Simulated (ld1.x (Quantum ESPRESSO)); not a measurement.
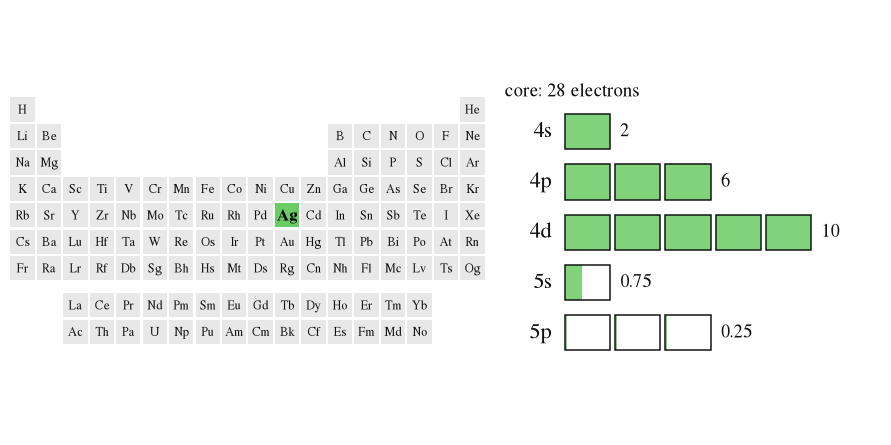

Left, the place of silver in the periodic table; right, the valence shells of the reference configuration: a box for each of the 2l + 1 orbitals, shaded by the share of the shell that is filled, with the electron count at the right.

## Run report: Ag, pseudopotential generation (part 1 of 2)

System: silver (Ag, Z = 47), core [Ar] 3d10, reference valence 4s2 4p6 4d10 5s0.75 5p0.25, valence charge 19.
Method: TM potential, LDA (PZ), scalar-relativistic, made with ld1.x (Quantum ESPRESSO) 7.5.

## Input file
```
 &input
   title='Ag', zed=47., rel=1, dft='PZ', iswitch=3,
   config='[Kr] 4d10 4f-2 5s0.75 5p0.25',
   nld=4, rlderiv=1.90, eminld=-9.0, emaxld=5.0, deld=0.04
 /
 &inputp
   pseudotype=2, tm=.true., lloc=-1, rcloc=1.20,
   nlcc=.false.,
   file_pseudopw='Ag.UPF', file_wfcaegen='ae.wfc', file_wfcncgen='nc.wfc', file_beta='beta', file_chi='chi'
 /
4
4S  1  0   2.00   0.00  1.40  1.40  0.0
4P  2  1   6.00   0.00  1.40  1.40  0.0
4D  3  2  10.00   0.00  1.75  1.75  0.0
4F  4  3  -2.00   0.35  1.65  1.65  0.0
 &test
   configts(1)='4s2 4p6 4d10 5s0.75 5p0.25'
 /
```

## Input of the test run
```
 &input
   title='Ag', zed=47., rel=1, dft='PZ', iswitch=2,
   config='[Kr] 4d10 4f-2 5s0.75 5p0.25'
 /
 &test
   file_pseudo='Ag.UPF', nconf=10,
   configts(1)='4s2 4p6 4d10 5s0.75 5p0.25',
   configts(2)='4s2 4p6 4d10 5s1 5p0',
   configts(3)='4s2 4p6 4d10 5s0 5p0',
   configts(4)='4s2 4p6 4d9 5s0 5p0',
   configts(5)='4s2 4p5 4d10 5s1 5p0',
   configts(6)='4s2 4p6 4d9 5s2 5p0',
   configts(7)='4s1 4p6 4d10 5s1 5p0',
   configts(8)='4s2 4p6 4d10 5s0.5 5p0',
   configts(9)='4s2 4p6 4d10 5s0.75 5p0.25', lsdts(9)=1,
   configts(10)='4s2 4p6 4d10 5s1 5p0', lsdts(10)=1
 /
```

Hardware: 1 CPU thread, shared host.

Launched with:
```bash
ld1.x < Ag.in > Ag.out
```

## Output
```
     Program LD1 v.7.5
     --------------------------- All-electron run ----------------------------

     Ag
     scalar relativistic calculation

     atomic number is 47.00
     dft =PZ   lsd =0 sic =0 latt =0  beta=0.20 tr2=1.0E-14
     Exchange-correlation= PZ
                           (   1   1   0   0   0   0   0)
     mesh =1237 r(mesh) =  99.46963 a.u. xmin = -7.00 dx = 0.01250
     1 Ry =  13.60569312 eV, c = 137.03599908

     n l     nl                  e(Ry)          e(Ha)          e(eV)
     1 0     1S 1( 2.00)     -1859.4822      -929.7411    -25299.5445
     2 0     2S 1( 2.00)      -273.8834      -136.9417     -3726.3734
     2 1     2P 1( 6.00)      -245.8324      -122.9162     -3344.7200
     3 0     3S 1( 2.00)       -50.2074       -25.1037      -683.1069
     3 1     3P 1( 6.00)       -40.9938       -20.4969      -557.7490
     4 0     4S 1( 2.00)        -7.0279        -3.5139       -95.6191
     4 1     4P 1( 6.00)        -4.3520        -2.1760       -59.2123
     3 2     3D 1(10.00)       -26.4176       -13.2088      -359.4298
     4 2     4D 1(10.00)        -0.6024        -0.3012        -8.1958
     5 0     5S 1( 0.75)        -0.3750        -0.1875        -5.1021
     5 1     5P 1( 0.25)        -0.0863        -0.0431        -1.1740

     final scf error:  2.6E-15 reached in  28 iterations

     Etot =  -10622.193263 Ry,   -5311.096631 Ha, -144522.301829 eV

     Ekin =   11032.424563 Ry,    5516.212282 Ha,  150103.783008 eV
     Encl =  -25683.769705 Ry,  -12841.884853 Ha, -349445.488854 eV
     Eh   =    4317.361630 Ry,    2158.680815 Ha,   58740.697434 eV
     Exc  =    -288.209750 Ry,    -144.104875 Ha,   -3921.293417 eV

     normalization and overlap integrals

     s(1S/1S) =  1.000000  <r> =   0.0311  <r2> =    0.0013  r(max) =   0.0202
     s(2S/2S) =  1.000000  <r> =   0.1351  <r2> =    0.0215  r(max) =   0.1136
     s(2P/2P) =  1.000000  <r> =   0.1177  <r2> =    0.0169  r(max) =   0.0907
     s(3S/3S) =  1.000000  <r> =   0.3692  <r2> =    0.1559  r(max) =   0.3328
     s(3P/3P) =  1.000000  <r> =   0.3681  <r2> =    0.1574  r(max) =   0.3246
     s(4S/4S) =  1.000000  <r> =   0.9112  <r2> =    0.9422  r(max) =   0.8186
     s(4P/4P) =  1.000000  <r> =   1.0004  <r2> =    1.1496  r(max) =   0.8714
     s(3D/3D) =  1.000000  <r> =   0.3460  <r2> =    0.1427  r(max) =   0.2725
     s(4D/4D) =  1.000000  <r> =   1.4171  <r2> =    2.5006  r(max) =   1.0381
     s(5S/5S) =  1.000000  <r> =   3.0855  <r2> =   11.0753  r(max) =   2.4592
     s(5P/5P) =  1.000000  <r> =   4.9932  <r2> =   30.3238  r(max) =   3.6232

     ------------------------ End of All-electron run ------------------------

     --------------------- Generating NC pseudopotential ---------------------

      Generating local potential from pseudized AE potential:
      Matching radius rcloc =   1.2000

      Local pseudo, rcloc= 1.191 Estimated cut-off energy=    17.83 Ry

      Wfc   4S  rcut= 1.384  Using Troullier-Martins method

      Wfc   4P  rcut= 1.384  Using Troullier-Martins method

      Wfc   4D  rcut= 1.733  Using Troullier-Martins method

      Wfc   4F  rcut= 1.648  Using Troullier-Martins method

     ------------------- End of pseudopotential generation -------------------

     --------------------------- All-electron run ----------------------------

     Ag
     scalar relativistic calculation

     atomic number is 47.00
     dft =PZ   lsd =0 sic =0 latt =0  beta=0.20 tr2=1.0E-14
     Exchange-correlation= PZ
                           (   1   1   0   0   0   0   0)
     mesh =1237 r(mesh) =  99.46963 a.u. xmin = -7.00 dx = 0.01250
     1 Ry =  13.60569312 eV, c = 137.03599908

     n l     nl                  e(Ry)          e(Ha)          e(eV)
     1 0     1S 1( 2.00)     -1859.4822      -929.7411    -25299.5445
     2 0     2S 1( 2.00)      -273.8834      -136.9417     -3726.3734
     2 1     2P 1( 6.00)      -245.8324      -122.9162     -3344.7200
     3 0     3S 1( 2.00)       -50.2074       -25.1037      -683.1069
     3 1     3P 1( 6.00)       -40.9938       -20.4969      -557.7490
     4 0     4S 1( 2.00)        -7.0279        -3.5139       -95.6191
     4 1     4P 1( 6.00)        -4.3520        -2.1760       -59.2123
     3 2     3D 1(10.00)       -26.4176       -13.2088      -359.4298
     4 2     4D 1(10.00)        -0.6024        -0.3012        -8.1958
     5 0     5S 1( 0.75)        -0.3750        -0.1875        -5.1021
     5 1     5P 1( 0.25)        -0.0863        -0.0431        -1.1740

     final scf error:  2.6E-15 reached in  28 iterations

     Etot =  -10622.193263 Ry,   -5311.096631 Ha, -144522.301829 eV

     Ekin =   11032.424563 Ry,    5516.212282 Ha,  150103.783008 eV
     Encl =  -25683.769705 Ry,  -12841.884853 Ha, -349445.488854 eV
     Eh   =    4317.361630 Ry,    2158.680815 Ha,   58740.697434 eV
     Exc  =    -288.209750 Ry,    -144.104875 Ha,   -3921.293417 eV

     normalization and overlap integrals

     s(1S/1S) =  1.000000  <r> =   0.0311  <r2> =    0.0013  r(max) =   0.0202
     s(2S/2S) =  1.000000  <r> =   0.1351  <r2> =    0.0215  r(max) =   0.1136
     s(2P/2P) =  1.000000  <r> =   0.1177  <r2> =    0.0169  r(max) =   0.0907
     s(3S/3S) =  1.000000  <r> =   0.3692  <r2> =    0.1559  r(max) =   0.3328
     s(3P/3P) =  1.000000  <r> =   0.3681  <r2> =    0.1574  r(max) =   0.3246
     s(4S/4S) =  1.000000  <r> =   0.9112  <r2> =    0.9422  r(max) =   0.8186
     s(4P/4P) =  1.000000  <r> =   1.0004  <r2> =    1.1496  r(max) =   0.8714
     s(3D/3D) =  1.000000  <r> =   0.3460  <r2> =    0.1427  r(max) =   0.2725
     s(4D/4D) =  1.000000  <r> =   1.4171  <r2> =    2.5006  r(max) =   1.0381
     s(5S/5S) =  1.000000  <r> =   3.0855  <r2> =   11.0753  r(max) =   2.4592
     s(5P/5P) =  1.000000  <r> =   4.9932  <r2> =   30.3238  r(max) =   3.6232

     ------------------------ End of All-electron run ------------------------

     Computing logarithmic derivative in   1.90336
     Computing logarithmic derivative in   1.90336
     Computing the partial wave expansion
     R is outside the sphere for l=    0 j= 0.00
     R is outside the sphere for l=    1 j= 0.00
     R is outside the sphere for l=    2 j= 0.00
     R is outside the sphere for l=    3 j= 0.00

     ---------------------- Testing the pseudopotential ----------------------

     Ag
     scalar relativistic calculation

     atomic number is 47.00   valence charge is 19.00
     dft =PZ   lsd =0 sic =0 latt =0  beta=0.20 tr2=1.0E-14
     mesh =1237 r(mesh) =  99.46963 xmin = -7.00 dx = 0.01250

     n l     nl             e AE (Ry)        e PS (Ry)    De AE-PS (Ry)
     1 0     4S   1( 2.00)       -7.02788       -7.02787       -0.00000
     2 1     4P   1( 6.00)       -4.35202       -4.35204        0.00002
     3 2     4D   1(10.00)       -0.60238       -0.60239        0.00000
     2 0     5S   1( 0.75)       -0.37500       -0.44341        0.06842  !
     3 1     5P   1( 0.25)       -0.08629       -0.08812        0.00183

     eps = 6.2E-15  iter = 14

     Etot =  -10622.193263 Ry,   -5311.096631 Ha, -144522.301829 eV
     Etotps =  -294.500727 Ry,    -147.250363 Ha,   -4006.886516 eV

     Ekin =     105.612120 Ry,      52.806060 Ha,    1436.926093 eV
     Encl =    -658.305748 Ry,    -329.152874 Ha,   -8956.705995 eV
     Ehrt =     256.542879 Ry,     128.271439 Ha,    3490.443682 eV
     Ecxc =     -27.359716 Ry,     -13.679858 Ha,    -372.247894 eV
     Epseu=      29.009738 Ry,      14.504869 Ha,     394.697599 eV

     ---------------------- End of pseudopotential test ----------------------
```

## Output of the test run (extracts)
```
     ---------------------- Testing the pseudopotential ----------------------

     Ag
     scalar relativistic calculation

     atomic number is 47.00   valence charge is 19.00
     dft =PZ   lsd =0 sic =0 latt =0  beta=0.20 tr2=1.0E-14
     mesh =1237 r(mesh) =  99.46963 xmin = -7.00 dx = 0.01250

     n l     nl             e AE (Ry)        e PS (Ry)    De AE-PS (Ry)
     1 0     4S   1( 2.00)       -7.02788       -7.02787       -0.00000
     2 1     4P   1( 6.00)       -4.35202       -4.35204        0.00002
     3 2     4D   1(10.00)       -0.60238       -0.60239        0.00000
     2 0     5S   1( 0.75)       -0.37500       -0.44341        0.06842  !
     3 1     5P   1( 0.25)       -0.08629       -0.08812        0.00183

     eps = 6.3E-15  iter = 14

     Etot =  -10622.193263 Ry,   -5311.096632 Ha, -144522.301830 eV
     Etotps =  -294.500727 Ry,    -147.250363 Ha,   -4006.886516 eV

     Ekin =     105.612120 Ry,      52.806060 Ha,    1436.926093 eV
     Encl =    -658.305748 Ry,    -329.152874 Ha,   -8956.705995 eV
     Ehrt =     256.542879 Ry,     128.271439 Ha,    3490.443682 eV
     Ecxc =     -27.359716 Ry,     -13.679858 Ha,    -372.247894 eV
     Epseu=      29.009738 Ry,      14.504869 Ha,     394.697599 eV

     ---------------------- End of pseudopotential test ----------------------

     ---------------------- Testing the pseudopotential ----------------------

     Ag
     scalar relativistic calculation

     atomic number is 47.00   valence charge is 19.00
     dft =PZ   lsd =0 sic =0 latt =0  beta=0.20 tr2=1.0E-14
     mesh =1237 r(mesh) =  99.46963 xmin = -7.00 dx = 0.01250

     n l     nl             e AE (Ry)        e PS (Ry)    De AE-PS (Ry)
     1 0     4S   1( 2.00)       -6.98809       -6.97693       -0.01116  !
     2 1     4P   1( 6.00)       -4.31196       -4.30172       -0.01024  !
     3 2     4D   1(10.00)       -0.56314       -0.55481       -0.00833  !
     2 0     5S   1( 1.00)       -0.34689       -0.40806        0.06117  !
     3 1     5P   1( 0.00)       -0.06218       -0.05936       -0.00282

     eps = 5.0E-15  iter = 17

     Etot =  -10622.264787 Ry,   -5311.132394 Ha, -144523.274964 eV
     Etotps =  -294.588503 Ry,    -147.294251 Ha,   -4008.080764 eV
     dEtot_ae =      -0.071524 Ry
     dEtot_ps =      -0.087776 Ry,   Delta E=       0.016252 Ry

     Ekin =     105.483406 Ry,      52.741703 Ha,    1435.174851 eV
     Encl =    -659.368879 Ry,    -329.684439 Ha,   -8971.170619 eV
     Ehrt =     257.470794 Ry,     128.735397 Ha,    3503.068607 eV
     Ecxc =     -27.406241 Ry,     -13.703120 Ha,    -372.880903 eV
     Epseu=      29.232417 Ry,      14.616209 Ha,     397.727300 eV

     ---------------------- End of pseudopotential test ----------------------

     ---------------------- Testing the pseudopotential ----------------------

     Ag
     scalar relativistic calculation

     atomic number is 47.00   valence charge is 19.00
     dft =PZ   lsd =0 sic =0 latt =0  beta=0.20 tr2=1.0E-14
     mesh =1237 r(mesh) =  99.46963 xmin = -7.00 dx = 0.01250

     n l     nl             e AE (Ry)        e PS (Ry)    De AE-PS (Ry)
     1 0     4S   1( 2.00)       -7.59726       -7.64213        0.04487  !
     2 1     4P   1( 6.00)       -4.92331       -4.96483        0.04152  !
     3 2     4D   1(10.00)       -1.17004       -1.20432        0.03428  !
     2 0     5S   1( 0.00)       -0.85449       -0.96508        0.11058  !
     3 1     5P   1( 0.00)       -0.47182       -0.49031        0.01849  !

     eps = 1.0E-16  iter = 10

     Etot =  -10621.669280 Ry,   -5310.834640 Ha, -144515.172680 eV
     Etotps =  -293.908312 Ry,    -146.954156 Ha,   -3998.826302 eV
     dEtot_ae =       0.523983 Ry
     dEtot_ps =       0.592415 Ry,   Delta E=      -0.068432 Ry

     Ekin =     105.967411 Ry,      52.983705 Ha,    1441.760074 eV
     Encl =    -646.302913 Ry,    -323.151456 Ha,   -8793.399098 eV
     Ehrt =     245.275565 Ry,     122.637782 Ha,    3337.144062 eV
     Ecxc =     -27.008087 Ry,     -13.504043 Ha,    -367.463740 eV
     Epseu=      28.159712 Ry,      14.079856 Ha,     383.132400 eV

     ---------------------- End of pseudopotential test ----------------------

     ---------------------- Testing the pseudopotential ----------------------

     Ag
     scalar relativistic calculation

     atomic number is 47.00   valence charge is 19.00
     dft =PZ   lsd =0 sic =0 latt =0  beta=0.20 tr2=1.0E-14
     mesh =1237 r(mesh) =  99.46963 xmin = -7.00 dx = 0.01250

     n l     nl             e AE (Ry)        e PS (Ry)    De AE-PS (Ry)
     1 0     4S   1( 2.00)       -8.64700       -8.69905        0.05206  !
     2 1     4P   1( 6.00)       -5.96095       -6.00979        0.04884  !
     3 2     4D   1( 9.00)       -2.14230       -2.18365        0.04135  !
     2 0     5S   1( 0.00)       -1.55325       -1.72063        0.16738  !
     3 1     5P   1( 0.00)       -1.06460       -1.09291        0.02831  !

     eps = 1.8E-15  iter =  9

     Etot =  -10620.024170 Ry,   -5310.012085 Ha, -144492.789810 eV
     Etotps =  -292.225047 Ry,    -146.112524 Ha,   -3975.924315 eV
     dEtot_ae =       2.169093 Ry
     dEtot_ps =       2.275680 Ry,   Delta E=      -0.106586 Ry

     Ekin =     103.956134 Ry,      51.978067 Ha,    1414.395263 eV
     Encl =    -625.835749 Ry,    -312.917874 Ha,   -8514.929144 eV
     Ehrt =     227.287192 Ry,     113.643596 Ha,    3092.399779 eV
     Ecxc =     -26.004723 Ry,     -13.002361 Ha,    -353.812278 eV
     Epseu=      28.372099 Ry,      14.186049 Ha,     386.022066 eV

     ---------------------- End of pseudopotential test ----------------------

     ---------------------- Testing the pseudopotential ----------------------

     Ag
     scalar relativistic calculation

     atomic number is 47.00   valence charge is 19.00
     dft =PZ   lsd =0 sic =0 latt =0  beta=0.20 tr2=1.0E-14
     mesh =1237 r(mesh) =  99.46963 xmin = -7.00 dx = 0.01250

     n l     nl             e AE (Ry)        e PS (Ry)    De AE-PS (Ry)
     1 0     4S   1( 2.00)       -8.02957       -8.00881       -0.02076  !
     2 1     4P   1( 5.00)       -5.33194       -5.31066       -0.02128  !
     3 2     4D   1(10.00)       -1.49389       -1.47589       -0.01800  !
     2 0     5S   1( 1.00)       -0.97509       -1.08853        0.11344  !
     3 1     5P   1( 0.00)       -0.55751       -0.55739       -0.00012

     eps = 6.8E-15  iter = 16

     Etot =  -10617.461599 Ry,   -5308.730800 Ha, -144457.924265 eV
     Etotps =  -289.797156 Ry,    -144.898578 Ha,   -3942.891170 eV
     dEtot_ae =       4.731664 Ry
     dEtot_ps =       4.703571 Ry,   Delta E=       0.028093 Ry

     Ekin =     107.118011 Ry,      53.559006 Ha,    1457.414790 eV
     Encl =    -638.563703 Ry,    -319.281851 Ha,   -8688.101781 eV
     Ehrt =     239.659034 Ry,     119.829517 Ha,    3260.727276 eV
     Ecxc =     -26.375313 Ry,     -13.187657 Ha,    -358.854419 eV
     Epseu=      28.364815 Ry,      14.182407 Ha,     385.922963 eV

     ---------------------- End of pseudopotential test ----------------------

     ---------------------- Testing the pseudopotential ----------------------

     Ag
     scalar relativistic calculation

     atomic number is 47.00   valence charge is 19.00
     dft =PZ   lsd =0 sic =0 latt =0  beta=0.20 tr2=1.0E-14
     mesh =1237 r(mesh) =  99.46963 xmin = -7.00 dx = 0.01250

     n l     nl             e AE (Ry)        e PS (Ry)    De AE-PS (Ry)
     1 0     4S   1( 2.00)       -7.28691       -7.21209       -0.07482  !
     2 1     4P   1( 6.00)       -4.59955       -4.53269       -0.06686  !
     3 2     4D   1( 9.00)       -0.79894       -0.74678       -0.05217  !
     2 0     5S   1( 2.00)       -0.42930       -0.48588        0.05659  !
     3 1     5P   1( 0.00)       -0.10106       -0.08923       -0.01183  !

     eps = 4.9E-15  iter = 19

     Etot =  -10621.973687 Ry,   -5310.986843 Ha, -144519.314345 eV
     Etotps =  -294.385602 Ry,    -147.192801 Ha,   -4005.320155 eV
     dEtot_ae =       0.219576 Ry
     dEtot_ps =       0.115125 Ry,   Delta E=       0.104451 Ry

     Ekin =     103.527654 Ry,      51.763827 Ha,    1408.565491 eV
     Encl =    -655.268994 Ry,    -327.634497 Ha,   -8915.388847 eV
     Ehrt =     253.542598 Ry,     126.771299 Ha,    3449.622784 eV
     Ecxc =     -26.992610 Ry,     -13.496305 Ha,    -367.253163 eV
     Epseu=      30.805750 Ry,      15.402875 Ha,     419.133581 eV

     ---------------------- End of pseudopotential test ----------------------

     ---------------------- Testing the pseudopotential ----------------------

     Ag
     scalar relativistic calculation

     atomic number is 47.00   valence charge is 19.00
     dft =PZ   lsd =0 sic =0 latt =0  beta=0.20 tr2=1.0E-14
     mesh =1237 r(mesh) =  99.46963 xmin = -7.00 dx = 0.01250

     n l     nl             e AE (Ry)        e PS (Ry)    De AE-PS (Ry)
     1 0     4S   1( 1.00)       -8.05804       -8.04339       -0.01466  !
     2 1     4P   1( 6.00)       -5.35555       -5.33530       -0.02025  !
     3 2     4D   1(10.00)       -1.50670       -1.48497       -0.02173  !
     2 0     5S   1( 1.00)       -0.97438       -1.09393        0.11954  !
     3 1     5P   1( 0.00)       -0.55682       -0.55588       -0.00093

     eps = 7.9E-15  iter = 20

     Etot =  -10614.761451 Ry,   -5307.380726 Ha, -144421.186878 eV
     Etotps =  -287.094019 Ry,    -143.547009 Ha,   -3906.113118 eV
     dEtot_ae =       7.431812 Ry
     dEtot_ps =       7.406708 Ry,   Delta E=       0.025104 Ry

     Ekin =     110.882455 Ry,      55.441228 Ha,    1508.632661 eV
     Encl =    -636.879902 Ry,    -318.439951 Ha,   -8665.192504 eV
     Ehrt =     239.375348 Ry,     119.687674 Ha,    3256.867525 eV
     Ecxc =     -26.375620 Ry,     -13.187810 Ha,    -358.858592 eV
     Epseu=      25.903700 Ry,      12.951850 Ha,     352.437791 eV

     ---------------------- End of pseudopotential test ----------------------

     ---------------------- Testing the pseudopotential ----------------------

     Ag
     scalar relativistic calculation

     atomic number is 47.00   valence charge is 19.00
     dft =PZ   lsd =0 sic =0 latt =0  beta=0.20 tr2=1.0E-14
     mesh =1237 r(mesh) =  99.46963 xmin = -7.00 dx = 0.01250

     n l     nl             e AE (Ry)        e PS (Ry)    De AE-PS (Ry)
     1 0     4S   1( 2.00)       -7.28002       -7.29449        0.01447  !
     2 1     4P   1( 6.00)       -4.60496       -4.61858        0.01362  !
     3 2     4D   1(10.00)       -0.85461       -0.86631        0.01170  !
     2 0     5S   1( 0.50)       -0.59305       -0.67700        0.08395  !
     3 1     5P   1( 0.00)       -0.25696       -0.26286        0.00589  !

     eps = 3.0E-16  iter = 12

     Etot =  -10622.030652 Ry,   -5311.015326 Ha, -144520.089397 eV
     Etotps =  -294.318139 Ry,    -147.159070 Ha,   -4004.402283 eV
     dEtot_ae =       0.162611 Ry
     dEtot_ps =       0.182588 Ry,   Delta E=      -0.019977 Ry

     Ekin =     105.727318 Ry,      52.863659 Ha,    1438.493443 eV
     Encl =    -653.163657 Ry,    -326.581829 Ha,   -8886.744277 eV
     Ehrt =     251.561335 Ry,     125.780668 Ha,    3422.666329 eV
     Ecxc =     -27.214202 Ry,     -13.607101 Ha,    -370.268078 eV
     Epseu=      28.771066 Ry,      14.385533 Ha,     391.450300 eV

     ---------------------- End of pseudopotential test ----------------------
```

(Continued in part 2.) Outcome of the run: generated; the pseudo-atom misses its reference levels by up to 0.93 eV (5s, which has no pseudo-wave of its own).

Timing: the calculation behind this took 2.6 s (wall time) on one thread (processor not recorded).
